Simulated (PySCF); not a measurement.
**Run report: SiPH4Br, geometry relaxation**

SiPH4Br, SMILES P[SiH2]Br, computed with PBE0-D3(BJ)/def2-SVP geometry optimisation, gas phase (PySCF 2.14.0).

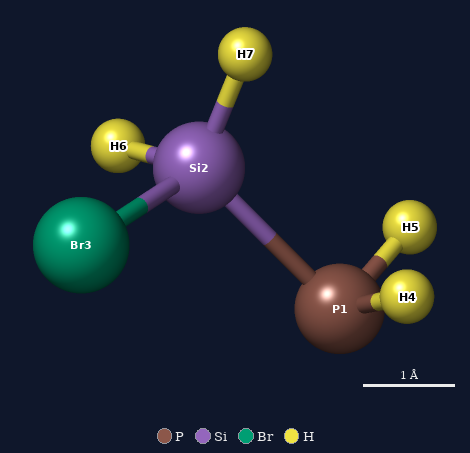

The structure as given in the input (ball-and-stick view, seen at a tilt; atoms are numbered from 1 in the order of the input).

Input file:
```
{"job": {"xc": "PBE0", "basis": "def2-SVP", "d3": "d3bj", "grid": 1, "shake": 0.01, "kind": "geom"}, "charge": 0, "multiplicity": 1}
P      1.357160    -0.307380    -0.667210
Si    -0.699040     0.304200     0.034960
Br    -2.135160    -1.270180    -0.611830
H      1.531260    -1.307340     0.239190
H      1.989690     0.626390     0.123520
H     -1.126440     1.526450    -0.648930
H     -0.883510     0.398760     1.480370
```

The first line tells a small driver script what to run in PySCF; the rest is the geometry in Å.

Command:
```bash
OMP_NUM_THREADS=1 python <driver script> task.json out
```

What the program printed:
```
step   0  E = -3206.38675322  max force = 0.035154
step   1  E = -3206.39097101  max force = 0.007448
step   2  E = -3206.39121488  max force = 0.001393
step   3  E = -3206.39122946  max force = 0.000371
optimisation converged
```

Trajectory as extended XYZ (Å, eV, eV/Å), 4 frames, from step=0 to step=3:
```
7
Properties=species:S:1:pos:R:3:forces:R:3 step=0 energy=-87250.22767
P     1.3572   -0.3074   -0.6672   -0.6917   0.4467  -1.8077
Si   -0.6990    0.3042    0.0350    0.0277  -0.6514  -0.3337
Br   -2.1352   -1.2702   -0.6118   -0.0478  -0.1335  -0.0926
H     1.5313   -1.3073    0.2392    0.0562  -1.2373   1.1152
H     1.9897    0.6264    0.1235    0.5960   0.9046   0.6710
H    -1.1264    1.5265   -0.6489    0.0143   0.4967  -0.1504
H    -0.8835    0.3988    1.4804    0.0454   0.1741   0.5981
7
Properties=species:S:1:pos:R:3:forces:R:3 step=1 energy=-87250.34244
P     0.8841   -0.5380   -0.9487    0.1517  -0.1245   0.3830
Si   -1.1698    0.0421   -0.2110    0.0065   0.1101  -0.0189
Br   -2.6149   -1.4931   -0.9371    0.0220   0.0296   0.0457
H     1.0410   -1.5847    0.0392   -0.0483   0.2842  -0.2480
H     1.5345    0.4622   -0.1331   -0.1353  -0.1937  -0.1305
H    -1.5332    1.3557   -0.8192   -0.0012  -0.0378  -0.0144
H    -1.3043    0.1510    1.2713    0.0047  -0.0678  -0.0170
7
Properties=species:S:1:pos:R:3:forces:R:3 step=2 energy=-87250.34908
P     0.8845   -0.5453   -0.9484    0.0291  -0.0294   0.0716
Si   -1.1640    0.0509   -0.2132    0.0057   0.0470  -0.0076
Br   -2.6137   -1.4832   -0.9236   -0.0176  -0.0050   0.0062
H     1.0278   -1.5772    0.0340   -0.0195   0.0439  -0.0445
H     1.5267    0.4435   -0.1327   -0.0112  -0.0274  -0.0215
H    -1.5289    1.3612   -0.8238    0.0018  -0.0083  -0.0069
H    -1.2949    0.1455    1.2691    0.0117  -0.0210   0.0027
7
Properties=species:S:1:pos:R:3:forces:R:3 step=3 energy=-87250.34948
P     0.8838   -0.5514   -0.9485   -0.0014   0.0000  -0.0187
Si   -1.1615    0.0566   -0.2147   -0.0015   0.0121   0.0006
Br   -2.6205   -1.4736   -0.9177   -0.0048   0.0039   0.0002
H     1.0152   -1.5799    0.0331   -0.0060  -0.0191   0.0127
H     1.5304    0.4323   -0.1340    0.0075   0.0039   0.0052
H    -1.5238    1.3670   -0.8255   -0.0001   0.0004  -0.0019
H    -1.2863    0.1443    1.2685    0.0064  -0.0013   0.0019
```

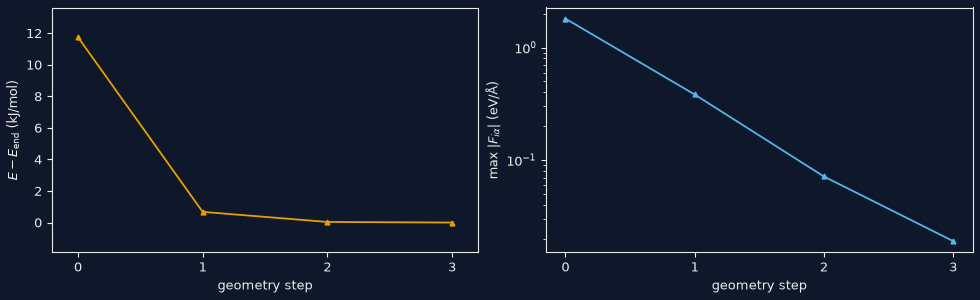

Progress of the relaxation, step by step (steps are counted from 0).

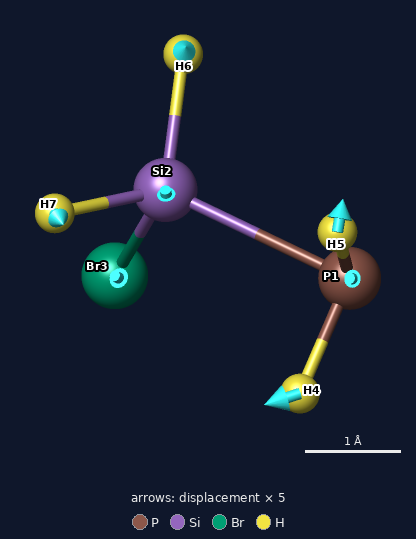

The starting structure with the displacements as teal arrows, magnified 5 times (ball-and-stick view, seen at a tilt). The two geometries are laid on each other by the best rigid fit. The atom that moves furthest after the best rigid fit is H4 (0.080 Å). By element the largest moves are H 0.080 Å, Br 0.047 Å, Si 0.038 Å, P 0.036 Å. Distances before and after: P1–H4 1.361 → 1.428 Å, P1–H5 1.377 → 1.431 Å, Si2–H6 1.464 → 1.490 Å. Among the angles that change: Si2–P1–H4 96.2° → 93.1°, Br3–Si2–H6 105.4° → 108.4°, Br3–Si2–H7 104.6° → 107.4°. The energy falls by 11.8 kJ/mol in 3 geometry steps. The largest force component goes from 1.8 to 0.019 eV/Å. (Atoms are counted from 1 in the order of the input.)

Key numbers:

```tsv
quantity	value
outcome	converged
total energy	−3206.391229 hartree
dipole moment	1.83 D
point group	C1
hardware	1 CPU thread, shared host
wall time	11 s
peak memory	0.36 GiB
```

Hardware used: one thread of Arm Neoverse V1. The machine was shared with other jobs.
